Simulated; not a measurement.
**BH3ClOF: nudged elastic band**

- system: BH3ClOF
- method: RKS B3LYP-D4/def2-SVP

It belongs to a series of runs on one base structure; here: band between the two ends. Figures and captions count atoms from 1; the log counts them from 0 in places.

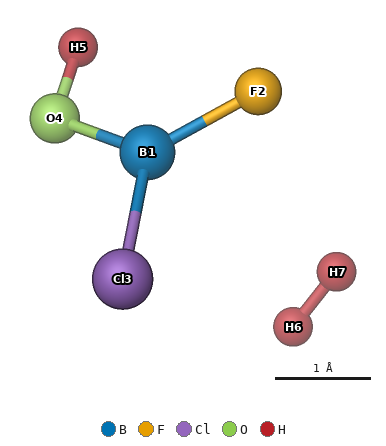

Fig. 1: The structure as given in the input (ball-and-stick view, seen at a tilt; atoms are numbered from 1 in the order of the input).

### Input
```yaml
crystal:
  periodic: [false, false, false]
  atoms:
    - { symbol: B, position_ang: [0.06789, -0.554713, -0.125801] }
    - { symbol: F, position_ang: [0.055557, -0.795036, 1.183377] }
    - { symbol: Cl, position_ang: [1.61593, -0.430565, -0.954922] }
    - { symbol: O, position_ang: [-1.073901, -0.414246, -0.818542] }
    - { symbol: H, position_ang: [-1.864046, -0.508506, -0.268428] }
    - { symbol: H, position_ang: [0.253379, 2.381658, 0.847342] }
    - { symbol: H, position_ang: [0.172291, 1.93831, 1.459675] }
basis:
  gaussian: { orbitals: def2-SVP }
hamiltonian:
  xc: b3lyp
  dispersion: d4
neb:
  order_check: false
  images: 7
  f_tol: 0.05
  max_iterations: 60
  final_atoms:
    - { symbol: B, position_ang: [-0.0149018, 0.44296278, -0.42797085] }
    - { symbol: F, position_ang: [0.24445412, 0.05444242, 2.24064614] }
    - { symbol: Cl, position_ang: [1.32482492, -0.52061409, -1.07049644] }
    - { symbol: O, position_ang: [-1.28863805, 0.03578672, -0.49672717] }
    - { symbol: H, position_ang: [-1.40114289, -0.85069627, -0.86886761] }
    - { symbol: H, position_ang: [0.21235476, 1.53515354, 0.02642764] }
    - { symbol: H, position_ang: [0.15014895, 0.9198669, 1.9196893] }
  initial_path:
    images:
      - { positions_ang: [[0.06789, -0.554713, -0.125801], [0.055557, -0.795036, 1.183377], [1.61593, -0.430565, -0.954922], [-1.073901, -0.414246, -0.818542], [-1.864046, -0.508506, -0.268428], [0.253379, 2.381658, 0.847342], [0.172291, 1.93831, 1.459675]] }
      - { positions_ang: [[0.05012459, -0.41785748, -0.09250804], [0.03917936, -0.58580761, 1.30669102], [1.61473741, -0.33837863, -0.94491032], [-1.11073137, -0.31255152, -0.78962757], [-1.83455164, -0.59111747, -0.31930423], [0.27405106, 2.13079149, 0.74499326], [0.19429059, 1.73182321, 1.41736687]] }
      - { positions_ang: [[0.03235919, -0.28100196, -0.05921508], [0.02280172, -0.37657921, 1.43000505], [1.61354481, -0.24619226, -0.93489863], [-1.14756174, -0.21085704, -0.76071313], [-1.80505728, -0.67372893, -0.37018047], [0.29472312, 1.87992499, 0.64264452], [0.21629018, 1.52533643, 1.37505875]] }
      - { positions_ang: [[0.01459378, -0.14414644, -0.02592212], [0.00642407, -0.16735082, 1.55331907], [1.61235222, -0.1540059, -0.92488695], [-1.18439211, -0.10916256, -0.7317987], [-1.77556293, -0.7563404, -0.4210567], [0.31539518, 1.62905848, 0.54029578], [0.23828978, 1.31884964, 1.33275062]] }
      - { positions_ang: [[-0.00317163, -0.00729092, 0.00737084], [-0.00995357, 0.04187757, 1.67663309], [1.61115962, -0.06181953, -0.91487527], [-1.22122247, -0.00746808, -0.70288427], [-1.74606857, -0.83895187, -0.47193294], [0.33606724, 1.37819197, 0.43794704], [0.26028937, 1.11236285, 1.2904425]] }
      - { positions_ang: [[-0.00610417, 0.1052725, -0.10146458], [0.05364835, 0.04501878, 1.81763635], [1.53957595, -0.17651817, -0.95378056], [-1.23807637, 0.00334562, -0.65134499], [-1.65983715, -0.84188797, -0.57116661], [0.30513912, 1.41743236, 0.33506719], [0.23275426, 1.06423887, 1.4477542]] }
      - { positions_ang: [[-0.00903672, 0.21783593, -0.2103], [0.11725027, 0.04816, 1.95863962], [1.46799227, -0.29121681, -0.99268585], [-1.25493026, 0.01415932, -0.59980572], [-1.57360573, -0.84482407, -0.67040027], [0.274211, 1.45667275, 0.23218734], [0.20521916, 1.01611488, 1.6050659]] }
      - { positions_ang: [[-0.01196926, 0.33039936, -0.31913543], [0.1808522, 0.05130121, 2.09964288], [1.39640859, -0.40591545, -1.03159115], [-1.27178416, 0.02497302, -0.54826644], [-1.48737431, -0.84776017, -0.76963394], [0.24328288, 1.49591314, 0.12930749], [0.17768405, 0.96799089, 1.7623776]] }
      - { positions_ang: [[-0.0149018, 0.44296278, -0.42797085], [0.24445412, 0.05444242, 2.24064614], [1.32482492, -0.52061409, -1.07049644], [-1.28863805, 0.03578672, -0.49672717], [-1.40114289, -0.85069627, -0.86886761], [0.21235476, 1.53515354, 0.02642764], [0.15014895, 0.9198669, 1.9196893]] }
```

Run as:
```bash
dft run input.yaml --threads 2 --pin off --max-ram 3072MiB --backend cpu --events-out ev --progress --plain --runs-dir out
```

### What the program printed
```
Engine: dft, aarch64-unknown-linux-gnu
Functional definition: B3LYP
  parameter a0 = 0.2
  parameter ax = 0.72
  parameter ac = 0.81
  exchange = (1 - a0 - ax)*slater_x + ax*b88_x + a0*exact_x
  correlation = (1 - ac)*vwn_rpa_c + ac*lyp_c
777 factors; integrals over basis functions are off by at most 5.2e-4 eV
mean field evaluation 1: about -18003.4432 eV, gradient 5.1e1 eV
mean field evaluation 2: about -17997.0480 eV, gradient 7.9e1 eV
mean field evaluation 4: about -18007.6712 eV, gradient 3.2e0 eV
mean field evaluation 8: about -18007.7246 eV, gradient 1.2e-1 eV
mean field -18007.72461297 eV, -661.7716734526 hartree, gradient 2.6e-5 eV, S^2 0.000000; 0 other end points of the search recorded, 0 dependent functions left out
the calculation of the forces begins
reference -18007.72481891 eV, -661.7716810208 hartree; 21, 21 occupied and 54, 54 virtual orbitals, 777 factors
779 factors; integrals over basis functions are off by at most 1.3e-3 eV
mean field evaluation 16: about -18001.7450 eV, gradient 5.3e1 eV
mean field -18006.45240271 eV, -661.7249205878 hartree, gradient 1.8e-5 eV, S^2 0.000000; 0 other end points of the search recorded, 0 dependent functions left out
[... from here on the field's lines of each further geometry are left out, up to the last ...]
NEB iter   1: max|band force component| = 5.105e0 eV/Å  barrier→ = 3.7252 eV  barrier← = 2.4446 eV  Δτ_max = 0.2000 Å  (229 SCF iters)
NEB iter   2: max|band force component| = 1.945e0 eV/Å  barrier→ = 2.5185 eV  barrier← = 1.2379 eV  Δτ_max = 0.2000 Å  (223 SCF iters)
NEB iter   3: max|band force component| = 1.661e0 eV/Å  barrier→ = 2.3384 eV  barrier← = 1.0578 eV  Δτ_max = 0.1294 Å  (225 SCF iters)
NEB iter   4: max|band force component| = 1.159e0 eV/Å  barrier→ = 2.3083 eV  barrier← = 1.0277 eV  Δτ_max = 0.0691 Å  (199 SCF iters)
NEB iter   5: max|band force component| = 6.233e-1 eV/Å  barrier→ = 2.2250 eV  barrier← = 0.9444 eV  CI = image 5  Δτ_max = 0.1779 Å  (210 SCF iters)
NEB iter   6: max|band force component| = 6.200e-1 eV/Å  barrier→ = 2.4278 eV  barrier← = 1.1472 eV  CI = image 5  Δτ_max = 0.0482 Å  (214 SCF iters)
NEB iter   7: max|band force component| = 3.840e-1 eV/Å  barrier→ = 2.4091 eV  barrier← = 1.1285 eV  CI = image 5  Δτ_max = 0.0277 Å  (205 SCF iters)
NEB iter   8: max|band force component| = 1.729e-1 eV/Å  barrier→ = 2.4042 eV  barrier← = 1.1235 eV  CI = image 5  Δτ_max = 0.0470 Å  (196 SCF iters)
NEB iter   9: max|band force component| = 2.094e-1 eV/Å  barrier→ = 2.3956 eV  barrier← = 1.1149 eV  CI = image 5  Δτ_max = 0.0235 Å  (185 SCF iters)
NEB iter  10: max|band force component| = 2.074e-1 eV/Å  barrier→ = 2.3895 eV  barrier← = 1.1089 eV  CI = image 5  Δτ_max = 0.0236 Å  (204 SCF iters)
NEB iter  11: max|band force component| = 2.036e-1 eV/Å  barrier→ = 2.3829 eV  barrier← = 1.1022 eV  CI = image 5  Δτ_max = 0.0235 Å  (209 SCF iters)
NEB iter  12: max|band force component| = 2.003e-1 eV/Å  barrier→ = 2.3755 eV  barrier← = 1.0949 eV  CI = image 5  Δτ_max = 0.0235 Å  (197 SCF iters)
NEB iter  13: max|band force component| = 1.940e-1 eV/Å  barrier→ = 2.3677 eV  barrier← = 1.0871 eV  CI = image 5  Δτ_max = 0.0470 Å  (194 SCF iters)
NEB iter  14: max|band force component| = 1.761e-1 eV/Å  barrier→ = 2.3514 eV  barrier← = 1.0708 eV  CI = image 5  Δτ_max = 0.0470 Å  (202 SCF iters)
NEB iter  15: max|band force component| = 1.627e-1 eV/Å  barrier→ = 2.3347 eV  barrier← = 1.0540 eV  CI = image 5  Δτ_max = 0.0470 Å  (200 SCF iters)
NEB iter  16: max|band force component| = 1.768e-1 eV/Å  barrier→ = 2.3179 eV  barrier← = 1.0372 eV  CI = image 5  Δτ_max = 0.0469 Å  (201 SCF iters)
NEB iter  17: max|band force component| = 2.101e-1 eV/Å  barrier→ = 2.3015 eV  barrier← = 1.0209 eV  CI = image 5  Δτ_max = 0.0237 Å  (202 SCF iters)
NEB iter  18: max|band force component| = 2.424e-1 eV/Å  barrier→ = 2.2936 eV  barrier← = 1.0130 eV  CI = image 5  Δτ_max = 0.0118 Å  (203 SCF iters)
NEB iter  19: max|band force component| = 1.784e-1 eV/Å  barrier→ = 2.2897 eV  barrier← = 1.0091 eV  CI = image 5  Δτ_max = 0.0235 Å  (199 SCF iters)
NEB iter  20: max|band force component| = 1.904e-1 eV/Å  barrier→ = 2.2822 eV  barrier← = 1.0015 eV  CI = image 5  Δτ_max = 0.0235 Å  (202 SCF iters)
NEB iter  21: max|band force component| = 2.037e-1 eV/Å  barrier→ = 2.2749 eV  barrier← = 0.9943 eV  CI = image 5  Δτ_max = 0.0469 Å  (203 SCF iters)
NEB iter  22: max|band force component| = 2.277e-1 eV/Å  barrier→ = 2.2615 eV  barrier← = 0.9809 eV  CI = image 5  Δτ_max = 0.0931 Å  (201 SCF iters)
NEB iter  23: max|band force component| = 2.713e-1 eV/Å  barrier→ = 2.2405 eV  barrier← = 0.9599 eV  CI = image 5  Δτ_max = 0.1812 Å  (207 SCF iters)
NEB iter  24: max|band force component| = 5.093e-1 eV/Å  barrier→ = 2.2297 eV  barrier← = 0.9491 eV  CI = image 5  Δτ_max = 0.0931 Å  (200 SCF iters)
NEB iter  25: max|band force component| = 7.539e-1 eV/Å  barrier→ = 2.2268 eV  barrier← = 0.9462 eV  CI = image 5  Δτ_max = 0.0462 Å  (206 SCF iters)
NEB iter  26: max|band force component| = 4.503e-1 eV/Å  barrier→ = 2.2262 eV  barrier← = 0.9456 eV  CI = image 5  Δτ_max = 0.0929 Å  (187 SCF iters)
NEB iter  27: max|band force component| = 5.736e-1 eV/Å  barrier→ = 2.2257 eV  barrier← = 0.9451 eV  CI = image 5  Δτ_max = 0.0906 Å  (200 SCF iters)
NEB iter  28: max|band force component| = 4.162e-1 eV/Å  barrier→ = 2.2257 eV  barrier← = 0.9451 eV  CI = image 5  Δτ_max = 0.0905 Å  (182 SCF iters)
NEB iter  29: max|band force component| = 4.279e-1 eV/Å  barrier→ = 2.2257 eV  barrier← = 0.9450 eV  CI = image 5  Δτ_max = 0.0957 Å  (181 SCF iters)
NEB iter  30: max|band force component| = 3.130e-1 eV/Å  barrier→ = 2.2257 eV  barrier← = 0.9450 eV  CI = image 5  Δτ_max = 0.0946 Å  (175 SCF iters)
NEB iter  31: max|band force component| = 2.640e-1 eV/Å  barrier→ = 2.2257 eV  barrier← = 0.9450 eV  CI = image 5  Δτ_max = 0.0948 Å  (169 SCF iters)
NEB iter  32: max|band force component| = 7.585e-1 eV/Å  barrier→ = 2.2257 eV  barrier← = 0.9450 eV  CI = image 5  Δτ_max = 0.0469 Å  (167 SCF iters)
NEB iter  33: max|band force component| = 2.447e-1 eV/Å  barrier→ = 2.2257 eV  barrier← = 0.9450 eV  CI = image 5  Δτ_max = 0.0944 Å  (168 SCF iters)
NEB iter  34: max|band force component| = 5.525e-1 eV/Å  barrier→ = 2.2257 eV  barrier← = 0.9450 eV  CI = image 5  Δτ_max = 0.0472 Å  (169 SCF iters)
NEB iter  35: max|band force component| = 1.417e-1 eV/Å  barrier→ = 2.2257 eV  barrier← = 0.9450 eV  CI = image 5  Δτ_max = 0.0924 Å  (168 SCF iters)
NEB iter  36: max|band force component| = 9.358e-2 eV/Å  barrier→ = 2.2257 eV  barrier← = 0.9450 eV  CI = image 5  Δτ_max = 0.0940 Å  (166 SCF iters)
NEB iter  37: max|band force component| = 1.207e-1 eV/Å  barrier→ = 2.2257 eV  barrier← = 0.9450 eV  CI = image 5  Δτ_max = 0.0467 Å  (165 SCF iters)
NEB iter  38: max|band force component| = 1.173e-1 eV/Å  barrier→ = 2.2257 eV  barrier← = 0.9450 eV  CI = image 5  Δτ_max = 0.0470 Å  (158 SCF iters)
NEB iter  39: max|band force component| = 5.643e-1 eV/Å  barrier→ = 2.2257 eV  barrier← = 0.9450 eV  CI = image 5  Δτ_max = 0.0235 Å  (166 SCF iters)
NEB iter  40: max|band force component| = 2.774e-1 eV/Å  barrier→ = 2.2257 eV  barrier← = 0.9450 eV  CI = image 5  Δτ_max = 0.0235 Å  (155 SCF iters)
NEB iter  41: max|band force component| = 5.900e-2 eV/Å  barrier→ = 2.2257 eV  barrier← = 0.9450 eV  CI = image 5  Δτ_max = 0.0281 Å  (154 SCF iters)
the calculation of the forces begins
reference -18006.38550480 eV, -661.7224621350 hartree; 21, 21 occupied and 54, 54 virtual orbitals, 779 factors
777 factors; integrals over basis functions are off by at most 1.6e-3 eV
mean field -18005.48766058 eV, -661.6894669685 hartree, gradient 2.3e-5 eV, S^2 0.000000; 1 other end points of the search recorded, 0 dependent functions left out
the calculation of the forces begins
reference -18005.48785150 eV, -661.6894739847 hartree; 21, 21 occupied and 54, 54 virtual orbitals, 777 factors
NEB iter  42: max|band force component| = 4.268e-2 eV/Å  barrier→ = 2.2257 eV  barrier← = 0.9450 eV  CI = image 5  Δτ_max = 0.0000 Å  (323 SCF iters)
```

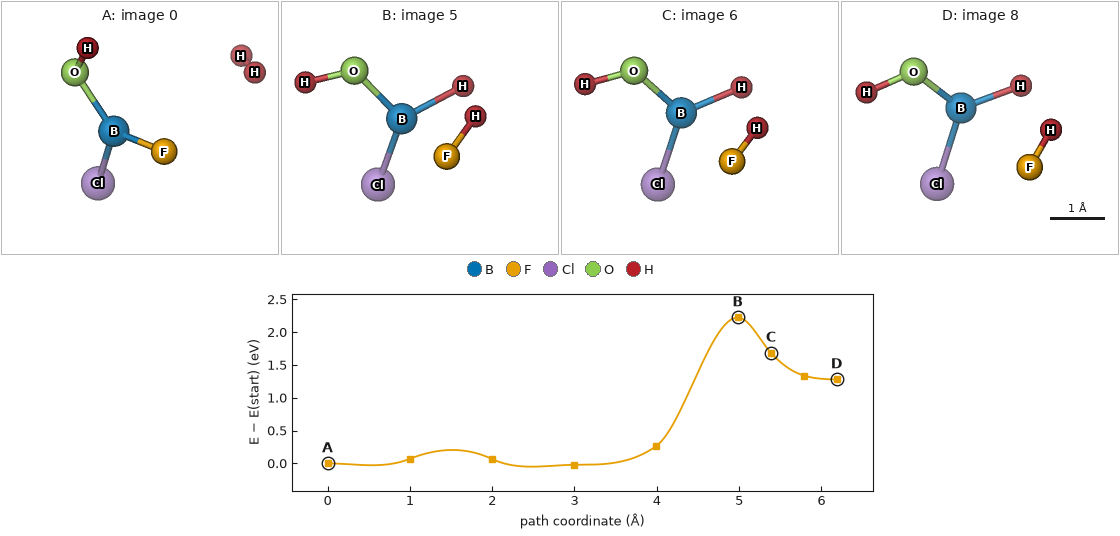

Fig. 2: Images of the last band (counted from 0; ball-and-stick, seen at a tilt) above the energy along the path; the line is a cubic interpolation that uses the forces. The highest image is number 5, 2.226 eV above the start and 0.945 eV above the end (the climbing image); the end lies 1.281 eV above the start. The path is 6.19 Å long. The band converged in 42 iterations.

```
Total energy: -18005.66523363 eV, -661.6959926576 hartree
Atom 0 at    -0.020153     0.226963     0.071564 Å, force     0.000010    -0.000004    -0.000012 eV/Å
Atom 1 at     0.205654    -0.004578     1.684862 Å, force     0.000001    -0.000006     0.000008 eV/Å
Atom 2 at     1.376747    -0.439992    -0.827162 Å, force    -0.000007     0.000004     0.000005 eV/Å
Atom 3 at    -1.304832    -0.026218    -0.280762 Å, force     0.000009    -0.000002    -0.000003 eV/Å
Atom 4 at    -1.401686    -0.760588    -0.898655 Å, force    -0.000008     0.000001     0.000002 eV/Å
Atom 5 at     0.147781     1.541252     0.319591 Å, force    -0.000001     0.000003     0.000003 eV/Å
Atom 6 at     0.223589     1.080063     1.253263 Å, force    -0.000003     0.000004    -0.000004 eV/Å
Dipole moment:    -0.121016     0.093420    -0.110664 e Å
this run last wrote the band of iteration 42 to [file]
```

### The last band as extended XYZ (Å, eV, eV/Å)
```
7
Properties=species:S:1:pos:R:3:forces:R:3 image=0 energy=-18007.89072
B     0.0679   -0.5547   -0.1258   -0.0015   0.0027   0.0076
F     0.0556   -0.7950    1.1834    0.0061  -0.0022  -0.0040
Cl    1.6159   -0.4306   -0.9549   -0.0015   0.0008   0.0012
O    -1.0739   -0.4142   -0.8185   -0.0002  -0.0122  -0.0046
H    -1.8640   -0.5085   -0.2684   -0.0023   0.0102  -0.0013
H     0.2534    2.3817    0.8473   -0.0021   0.0009   0.0023
H     0.1723    1.9383    1.4597    0.0015  -0.0002  -0.0012
7
Properties=species:S:1:pos:R:3:forces:R:3 image=1 energy=-18007.82242
B    -0.0467   -0.5971   -0.0758    0.0673   0.0354  -0.1083
F     0.0126   -0.9331    1.2060   -0.1891  -0.0194  -0.0688
Cl    1.4373   -0.0929   -0.8938    0.1563   0.0006   0.1094
O    -1.1524   -0.6110   -0.8253    0.1683   0.1717  -0.4989
H    -2.0204   -0.8561   -0.5104   -0.1998  -0.1894   0.5686
H     0.7175    2.2217    0.9295   -0.0021  -0.0025   0.0005
H     0.2792    2.4854    1.4926   -0.0009   0.0037  -0.0026
7
Properties=species:S:1:pos:R:3:forces:R:3 image=2 energy=-18007.82178
B    -0.0980   -0.6450    0.1025   -0.0050  -0.0219   0.0808
F     0.1576   -0.8503    1.3821    0.1868   0.0069   0.0974
Cl    1.2696   -0.1984   -0.9397   -0.1942  -0.0083  -0.1126
O    -1.3699   -0.8057   -0.2671   -0.2814  -0.1560   0.5658
H    -1.7397   -0.6948   -1.1367    0.2957   0.1773  -0.6268
H     0.7298    2.2549    0.8247   -0.0015   0.0029  -0.0031
H     0.2777    2.5562    1.3570   -0.0004  -0.0009  -0.0015
7
Properties=species:S:1:pos:R:3:forces:R:3 image=3 energy=-18007.91277
B    -0.0454   -0.5876    0.1907    0.0168  -0.0013  -0.0182
F     0.2495   -0.5722    1.4778   -0.0067  -0.0022   0.0034
Cl    1.2852   -0.6485   -0.9851   -0.0064  -0.0006   0.0067
O    -1.3342   -0.5636   -0.1817   -0.0047  -0.0022   0.0063
H    -1.4658   -0.5756   -1.1376   -0.0016  -0.0025  -0.0012
H     0.2531    2.5172    0.6810    0.0017   0.0045   0.0026
H     0.2846    2.0472    1.2776    0.0008   0.0043   0.0005
7
Properties=species:S:1:pos:R:3:forces:R:3 image=4 energy=-18007.63067
B    -0.0251   -0.2868    0.2695   -0.0039  -0.5162   0.1971
F     0.2156   -0.3280    1.5790   -0.0066  -0.3058  -0.0971
Cl    1.3461   -0.4675   -0.8498   -0.0215  -0.0421  -0.0015
O    -1.3009   -0.2545   -0.1516    0.0078  -0.2238   0.1169
H    -1.4175   -0.5500   -1.0610   -0.0099   0.2040  -0.1645
H     0.1708    1.8898    0.4159    0.0272   0.3462   0.0848
H     0.2382    1.6139    1.1208    0.0071   0.5377  -0.1357
7
Properties=species:S:1:pos:R:3:forces:R:3 image=5 energy=-18005.66504
B    -0.0202    0.2270    0.0716    0.0000   0.0000   0.0000
F     0.2057   -0.0046    1.6849    0.0000   0.0000   0.0000
Cl    1.3767   -0.4400   -0.8272    0.0000   0.0000   0.0000
O    -1.3048   -0.0262   -0.2808    0.0000   0.0000   0.0000
H    -1.4017   -0.7606   -0.8987    0.0000   0.0000   0.0000
H     0.1478    1.5413    0.3196    0.0000   0.0000   0.0000
H     0.2236    1.0801    1.2533    0.0000   0.0000   0.0000
7
Properties=species:S:1:pos:R:3:forces:R:3 image=6 energy=-18006.20414
B    -0.0300    0.3514   -0.1319   -0.0390   0.4515  -0.7360
F     0.2160    0.0647    1.8299    0.0914   0.2520   0.5119
Cl    1.3732   -0.4774   -0.8390   -0.0247  -0.0872  -0.0923
O    -1.3071   -0.0076   -0.3448   -0.0158   0.0344  -0.1945
H    -1.4064   -0.7990   -0.8875   -0.0226  -0.1711   0.0765
H     0.1457    1.5229    0.2243   -0.0416  -0.0591  -0.3460
H     0.2356    0.9620    1.4717    0.0522  -0.4205   0.7803
7
Properties=species:S:1:pos:R:3:forces:R:3 image=7 energy=-18006.55177
B    -0.0346    0.4229   -0.3117   -0.0079   0.0714  -0.1833
F     0.2244    0.0633    2.0588    0.0222   0.0088   0.2301
Cl    1.3535   -0.4995   -0.9075   -0.0227  -0.0167  -0.0772
O    -1.3043    0.0262   -0.4570    0.0005   0.0232  -0.1034
H    -1.4057   -0.8407   -0.8731   -0.0003  -0.0567   0.0294
H     0.1564    1.5300    0.1389    0.0020   0.0093  -0.0947
H     0.2373    0.9146    1.6744    0.0063  -0.0393   0.1991
7
Properties=species:S:1:pos:R:3:forces:R:3 image=8 energy=-18006.61008
B    -0.0149    0.4430   -0.4280   -0.0023  -0.0118  -0.0039
F     0.2445    0.0544    2.2406    0.0019  -0.0153   0.0085
Cl    1.3248   -0.5206   -1.0705   -0.0002   0.0052  -0.0005
O    -1.2886    0.0358   -0.4967    0.0060   0.0048  -0.0041
H    -1.4011   -0.8507   -0.8689   -0.0033   0.0001   0.0020
H     0.2124    1.5352    0.0264   -0.0012  -0.0008   0.0028
H     0.1501    0.9199    1.9197   -0.0009   0.0178  -0.0049
```

### Summary

```tsv
quantity	value
outcome	converged
highest image above the start	2.226 eV
highest image above the end	0.945 eV
hardware	2 threads of Arm Neoverse V2, 24 GiB of memory available, shared host
wall time	5.4 min (CPU time 10 min)
peak memory	0.16 GiB
```

### Remarks

Whether the highest image is a saddle point, and of what order, was not checked.
